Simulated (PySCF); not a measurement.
## Frequency calculation, with input and output: NH$_{3}$

The run: frequency calculation of NH$_{3}$. Method and program: RKS PBE0-D4/def2-TZVP, density fitting (PySCF 2.14.0).

The geometry comes from this level: PBE0-D4/def2-TZVP.

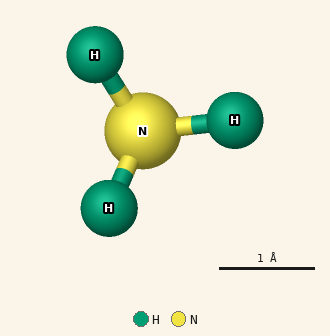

*The input geometry (ball-and-stick view, seen on its broad side).*

Results in brief

```csv
quantity,value
outcome,converged
total energy,−1537.8094 eV
hardware,"4 threads of Arm Neoverse V2, 23 GiB of memory available, shared host"
wall time,6 s (CPU time 19 s)
peak memory,0.72 GiB
```

Input
```python
import json, numpy as np
from pyscf import gto, scf, dft, mp, cc
EV, BOHR = 27.211386245988, 0.529177210903
mol = gto.M(atom="""
H 0.557562 1.460817 -0.626801
N 0.698707 0.659633 -0.023996
H 1.575909 0.233562 -0.296564
H 0.820064 1.013445 0.916964
""", basis="def2-tzvp", charge=0, spin=0, max_memory=8670, verbose=0)
def mean_field(mol, dm=None):
    mf = dft.RKS(mol, xc="pbe0").density_fit()
    mf.conv_tol = 1e-9; mf.grids.level = 4
    mf.kernel(dm0=dm)
    if not mf.converged: mf = mf.newton().run(mf.mo_coeff, mf.mo_occ)
    assert mf.converged
    return mf
def d4(mol):
    from pyscf.dispersion.dftd4 import DFTD4Dispersion
    real = gto.M(atom=[(mol.atom_pure_symbol(i), mol.atom_coord(i)) for i in range(4)], unit='B', charge=mol.charge, spin=None, basis='def2-svp', verbose=0)
    r = DFTD4Dispersion(real, xc="pbe0", atm=True).get_dispersion(grad=True); return r["energy"], r["gradient"]
def energy_and_gradient(mol, dm=None):
    mf = mean_field(mol, dm); e, g = d4(mol)
    return mf, (mf.e_tot + e) * EV, (mf.nuc_grad_method().kernel()[:4] + g) * EV / BOHR
out = {}
from pyscf.hessian import thermo
mf = mean_field(mol); n = mol.natm; h = mf.Hessian().kernel(); x0 = mol.atom_coords()
for i in range(n):
    for a in range(3):
        g = []
        for s in (1, -1):
            x = x0.copy(); x[i, a] += s * 0.005; g.append(d4(mol.set_geom_(x, unit='B', inplace=False))[1])
        h[i, :, a, :] += (g[0] - g[1]) / 0.01
for i in range(n): h[i, i] -= h[i].sum(0)  # translational sum rule: the analytic Hessian lacks the grid's response
w = thermo.harmonic_analysis(mol, h, imaginary_freq=False)['freq_wavenumber']; r = w[w > 0] * 1.239842e-4; T = [298.15, 498.15, 698.15, 898.15]
print("Vibrations: " + " ".join(f"{a:.2f}" for a in w) + f" cm⁻¹, zero-point energy {r.sum() / 2:.6f} eV")
A = [r.sum() / 2 + 8.617333e-5 * t * np.log(1 - np.exp(-r / 8.617333e-5 / t)).sum() for t in T]
out.update(energy=(mf.e_tot + d4(mol)[0]) * EV, converged=True, hessian=(h.transpose(0, 2, 1, 3).reshape(3 * n, -1) * EV / BOHR**2).round(5).tolist(), temperatures=T, free_energy=A)
out['s2'] = mf.spin_square()[0]; out['nelec'] = mol.nelec
print(f"Total energy {out['energy']:.6f} eV, <S^2> {out['s2']:.4f}")
json.dump(out, open("out.json", "w"), default=float)
```

Launch command:
```bash
OMP_NUM_THREADS=4 python run.py
```

What the program printed
```
Vibrations: 1031.23 1669.74 1669.86 3502.36 3631.14 3631.69 cm⁻¹, zero-point energy 0.938313 eV
Total energy -1537.809357 eV, <S^2> 0.0000
```

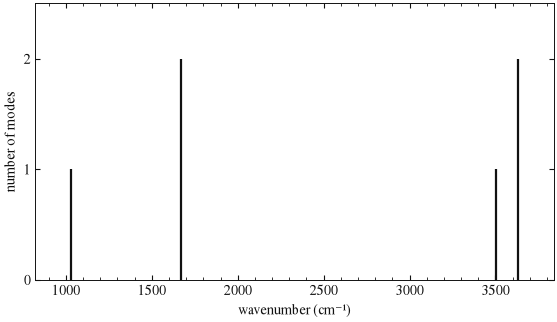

*Harmonic vibrational wavenumbers from the force constants; neighbouring modes closer than 12 cm⁻¹ are counted in one stick.*

6 modes from 1031 to 3632 cm⁻¹, none imaginary.
